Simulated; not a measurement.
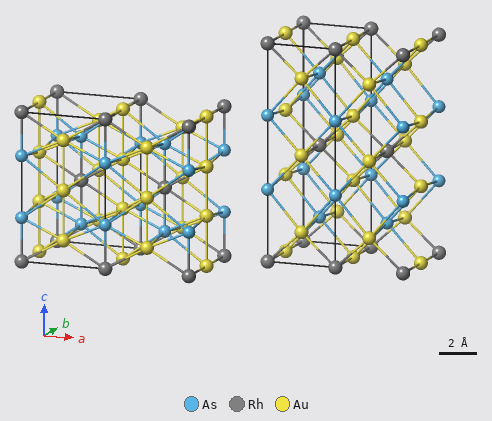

Two geometries of crystalline As2RhAu3 (built on the Li2TiO3-71 type type), drawn at one scale. One is the start of a relaxation, the other its converged end. Style: ball-and-stick. Shown: the conventional cell (2 times the calculation's cell), repeated 2 × 1 × 1 with one cell outlined, slightly off an axis. Lengths and directions refer to the drawn axes.

These are results of DFT, PBEsol, plane waves, PAW, not measurements. Set-up: plane-wave cutoff 420 eV; k-point mesh 6 × 6 × 6; occupations fermi dirac; smearing width 0.03 eV; no spin polarisation; cell and atoms relaxed; force threshold 0.01 eV/Å; at most 120 steps.

Which geometry has the lower energy?

The left one is the relaxed one. The largest moves relative to the cell, 0.31 Å, are those of As atoms. By element the largest moves are As 0.31 Å, Au 0.14 Å. Rh stays in place. The drawn cell changes as follows: a 3.949 → 4.875 Å (+23.5 %), b 5.342 → 5.290 Å (−1.0 %), c 12.156 → 8.328 Å (−31.5 %); the volume changes by −16.2 %. Near-neighbour distances that change, for instance: As–Rh 4.011 → 2.441 Å, Au–Au 4.283 → 2.794 Å, Au–Au 3.590 → 2.741 Å, As–Au 2.968 → 2.663 Å. New near contacts form, among them: As–Rh (4.01 → 2.44 Å), Au–Au (3.59 → 2.74 Å). Among the angles between lasting bonds that change: As–Au–As 83.4° → 132.6°, Au–As–Au 83.4° → 132.6°, Au–As–Au 94.6° → 59.0°. The space group stays Immm (No. 71). The energy falls by 1.910 eV per cell of the calculation in 18 accepted moves (21 points after the start). Largest force component: 0.43 eV/Å at the start, 0.0036 eV/Å at the end. Pressure: −11.90 GPa at the start and −0.02 GPa at the end. The line search rejected the trial step at point 14 of the run, counted from 0. The SCF was repeated twice at an unchanged geometry on a basis and grid sized afresh for the cell, which shifted the energy by 71.2 meV per cell of the calculation at most. Cost: 3.1 min on 2 threads of Arm Neoverse V2 (shared host), peak memory 0.62 GiB.
